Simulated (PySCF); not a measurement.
## NMR shielding calculation of C₅H₁₁AlN₂

C₅H₁₁AlN₂ (AlMe2(nacnacH)), computed with GIAO PBE0/pcSseg-1 Al:pcSseg-2 NMR shielding, non-relativistic, gas phase (PySCF 2.14.0).

The geometry comes from this level: PBE0-D3(BJ)/def2-SVP. It belongs to a series of runs on one base structure; here: chelate: acac to nacnacH. Figures and captions count atoms from 1; the log counts them from 0 in places.

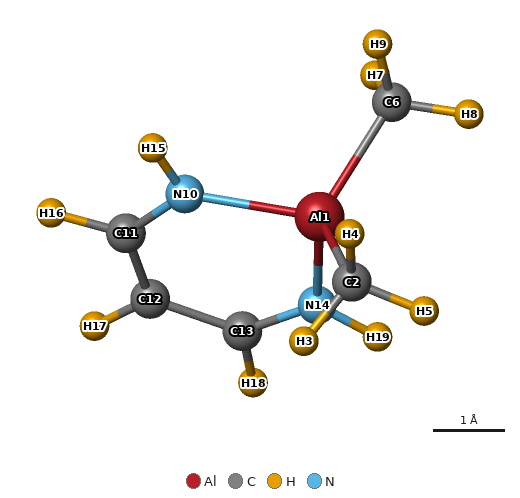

Fig. 1: The structure as given in the input (ball-and-stick view, seen at a tilt; atoms are numbered from 1 in the order of the input). Sticks mark near contacts. Bond lengths as drawn: Al–C 1.97 Å, Al–N 1.94 Å, C–C 1.40 Å, C–H 1.09 to 1.10 Å, C–N 1.32 Å and H–N 1.02 Å.

## The input
```
{"job": {"kind": "nmr", "xc": "PBE0", "basis": {"default": "pcSseg-1", "Al": "pcSseg-2"}}, "charge": 0, "multiplicity": 1}
Al     0.638776    -0.010110     0.456462
C      0.488690    -0.051274     2.423052
H     -0.554684     0.041243     2.770397
H      1.063967     0.760980     2.901761
H      0.884953    -0.993452     2.842166
C      2.452675    -0.006377    -0.318691
H      2.443730    -0.102987    -1.417851
H      3.077466    -0.827176     0.075569
H      2.994262     0.927587    -0.083524
N     -0.444587     1.405090    -0.308751
C     -1.518351     1.257539    -1.059356
C     -2.075376     0.038477    -1.455179
C     -1.538646    -1.200492    -1.092647
N     -0.467149    -1.386570    -0.348479
H     -0.208375     2.378927    -0.141604
H     -2.023956     2.168727    -1.409380
H     -2.968509     0.054462    -2.078236
H     -2.060404    -2.093031    -1.466010
H     -0.247241    -2.368134    -0.205109
```

The first line tells a small driver script what to run in PySCF; the rest is the geometry in Å.

Run as:
```bash
OMP_NUM_THREADS=1 python <driver script> task.json out
```

## Log
```
coarse grid: 16000 points
cycle   1  E = -548.5195275150  dE =  7.687e-01  |g| = 6.637e-01  |ddm| = 3.849e+00
cycle   2  E = -548.4641122763  dE =  5.542e-02  |g| = 8.241e-01  |ddm| = 1.252e+00
cycle   3  E = -548.6283706391  dE = -1.643e-01  |g| = 1.247e-01  |ddm| = 7.329e-01
cycle   4  E = -548.6316900281  dE = -3.319e-03  |g| = 3.962e-02  |ddm| = 1.214e-01
cycle   5  E = -548.6320437744  dE = -3.537e-04  |g| = 7.544e-03  |ddm| = 3.259e-02
cycle   6  E = -548.6320555604  dE = -1.179e-05  |g| = 2.155e-03  |ddm| = 6.883e-03
cycle   7  E = -548.6320566112  dE = -1.051e-06  |g| = 2.327e-04  |ddm| = 1.883e-03
final grid: 149008 points
cycle   8  E = -548.6712800541  dE = -3.404e-05  |g| = 9.141e-03  |ddm| = 2.986e-02
cycle   9  E = -548.6712708174  dE =  9.237e-06  |g| = 1.132e-02  |ddm| = 1.617e-02
cycle  10  E = -548.6712998829  dE = -2.907e-05  |g| = 1.740e-03  |ddm| = 9.086e-03
cycle  11  E = -548.6713005965  dE = -7.136e-07  |g| = 3.231e-04  |ddm| = 1.547e-03
cycle  12  E = -548.6713006182  dE = -2.171e-08  |g| = 5.967e-05  |ddm| = 2.392e-04
cycle  13  E = -548.6713006188  dE = -6.352e-10  |g| = 2.556e-05  |ddm| = 5.895e-05
```

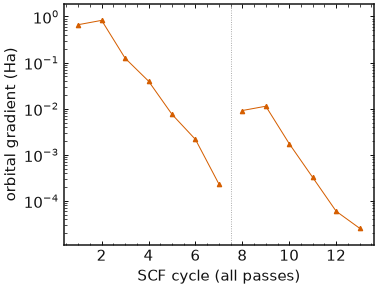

Fig. 2: Convergence of the self-consistent field: orbital gradient against the SCF cycle. The dotted line marks the change from a coarse to the final integration grid. The first 7 cycles use a coarse grid, the final grid takes over at cycle 8, and the field converges after 13 cycles in all.

```
converged SCF energy = -548.6713006188

GIAO shielding tensors (ppm)
atom      isotropic    diamagn.    paramagn.     s11        s22        s33       span
  0 Al     413.267     797.771    -384.504    356.383    373.853    509.567    153.184
  1 C      193.907     252.073     -58.165    192.215    192.703    196.804      4.589
  2 H       31.967      31.303       0.664     27.927     29.595     38.378     10.451
  3 H       32.089      30.268       1.821     28.228     29.220     38.819     10.590
  4 H       32.154      30.433       1.720     28.400     29.274     38.787     10.387
  5 C      194.021     252.044     -58.022    192.389    192.869    196.805      4.416
  6 H       31.976      31.299       0.677     27.943     29.576     38.409     10.466
  7 H       32.077      30.266       1.811     28.202     29.216     38.812     10.610
  8 H       32.145      30.431       1.713     28.395     29.268     38.772     10.377
  9 N       81.890     328.125    -246.235    -67.362     94.562    218.468    285.830
 10 C       17.551     248.549    -230.999    -86.137     -0.030    138.819    224.956
 11 C       89.099     255.816    -166.717     -7.498    121.515    153.280    160.778
 12 C       17.571     248.530    -230.959    -85.955     -0.203    138.872    224.827
 13 N       81.219     328.171    -246.952    -68.501     93.712    218.448    286.948
 14 H       25.601      32.387      -6.786     22.480     26.696     27.626      5.146
 15 H       23.954      27.666      -3.712     21.098     23.746     27.018      5.920
 16 H       26.646      29.407      -2.761     24.683     27.592     27.664      2.981
 17 H       23.953      27.668      -3.715     21.096     23.746     27.017      5.922
 18 H       25.575      32.386      -6.810     22.489     26.657     27.580      5.090
```

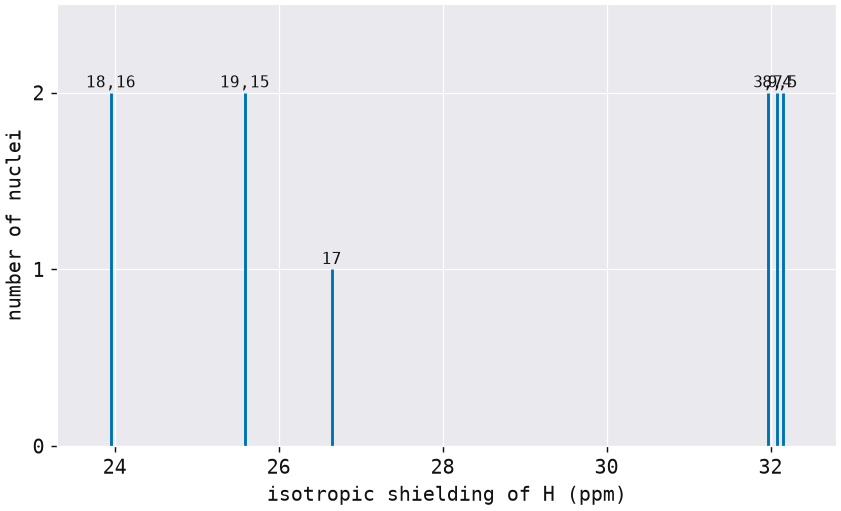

Fig. 3: Isotropic shieldings of the hydrogen nuclei in this fixed geometry, labelled by atom number; shielding grows to the right, so chemical shift grows to the left. The least shielded is H18 (24.0 ppm), the most shielded H5 (32.2 ppm).

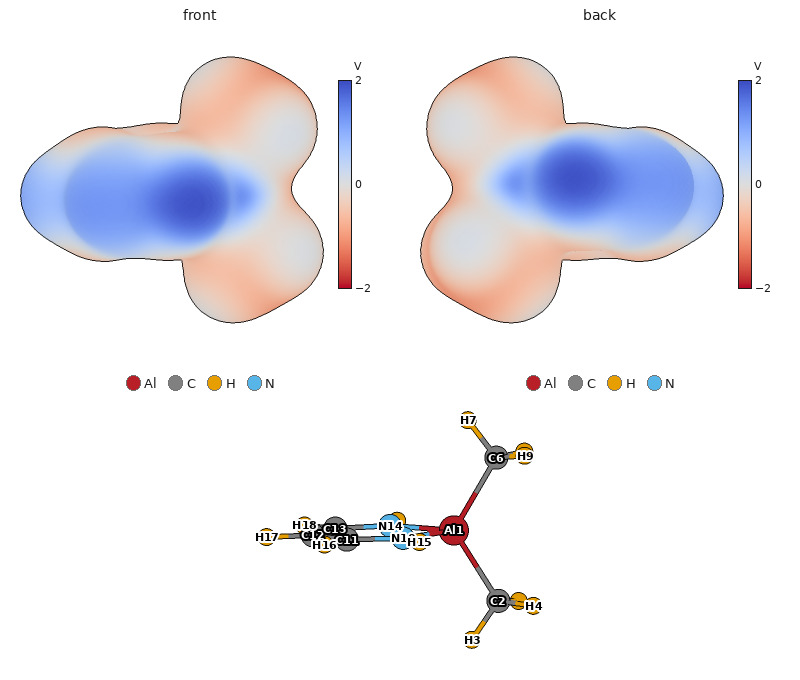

Fig. 4: The molecular electrostatic potential painted on the density surface at 0.002 e/bohr³, seen at a tilt and from behind; the colour scale runs from red (negative) to blue (positive). The bare structure is drawn below in the same view. A positive charge is drawn to the negative regions and a negative charge to the positive ones. Its dipole moment is 3.11 D.

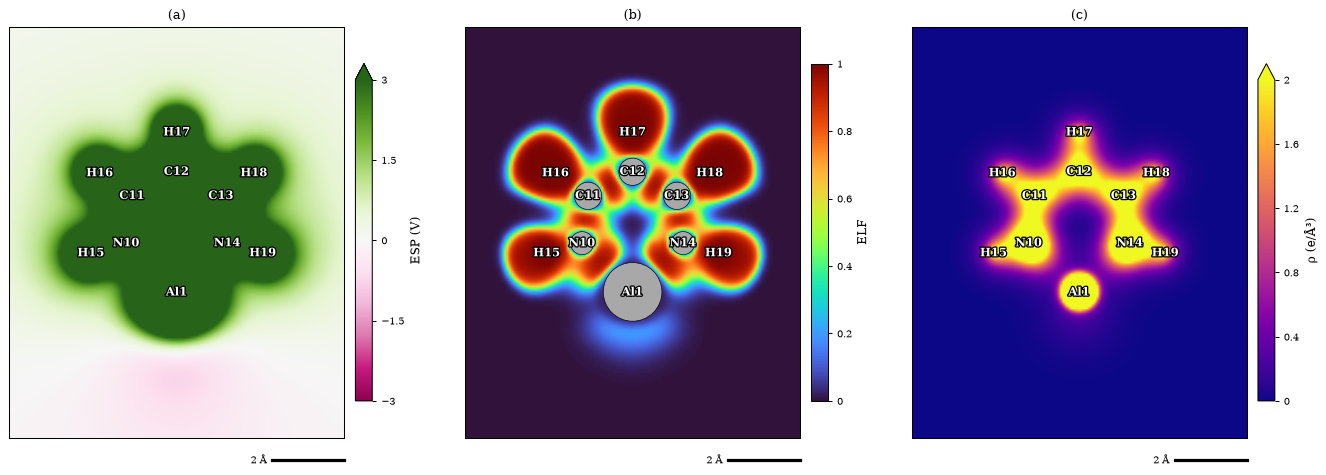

Fig. 5: (a) molecular electrostatic potential; (b) electron localisation function; (c) electron density on the plane of atoms Al1, N14 and H19. Grey discs, where drawn, cover atomic cores. The section cuts through Al, N, C and H sites. C–C (1.40 Å): ρ is about 2.1 e/Å³ halfway; the ELF peaks at about 0.95 between the atoms, which marks a covalent bond. Al–N (1.94 Å): ρ is about 0.64 e/Å³ halfway; the ELF peaks at about 0.95 in the valence shell of N, 0.7 Å from its nucleus, and is about 0.75 at the midpoint. N–H (1.02 Å): ρ at the midpoint is about 2.8 e/Å³, with its minimum of 2.3 e/Å³ about 0.8 Å from N; the ELF climbs to about 1 towards the hydrogen, as it does in any bond to H (a covalent bond by its length).

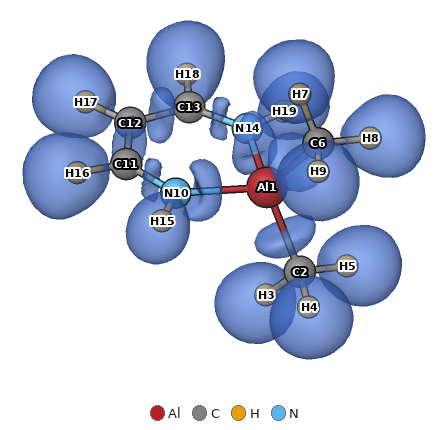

Fig. 6: Isosurface of the electron localisation function at 0.85 (blue), seen at an oblique angle. Core shells and regions of very low density are left out. Values along some short contacts: C–N (1.32 Å): the ELF peaks at about 0.90 between the atoms (a shared electron pair).

## Summary

| quantity | value |
| --- | --- |
| outcome | converged |
| total energy | −548.671301 hartree |
| HOMO | −6.07 eV |
| LUMO | −1.35 eV |
| dipole moment | 3.11 D |
| isotropic shielding, Al | 413.3 ppm |
| isotropic shielding, C | 17.6 to 194.0 ppm |
| isotropic shielding, H | 24.0 to 32.2 ppm |
| isotropic shielding, N | 81.2 to 81.9 ppm |
| hardware | 1 CPU thread, shared host |
| wall time | 57 s |
| peak memory | 1.1 GiB |

Hardware: one thread of AMD EPYC 7R43. The machine was shared with other jobs.
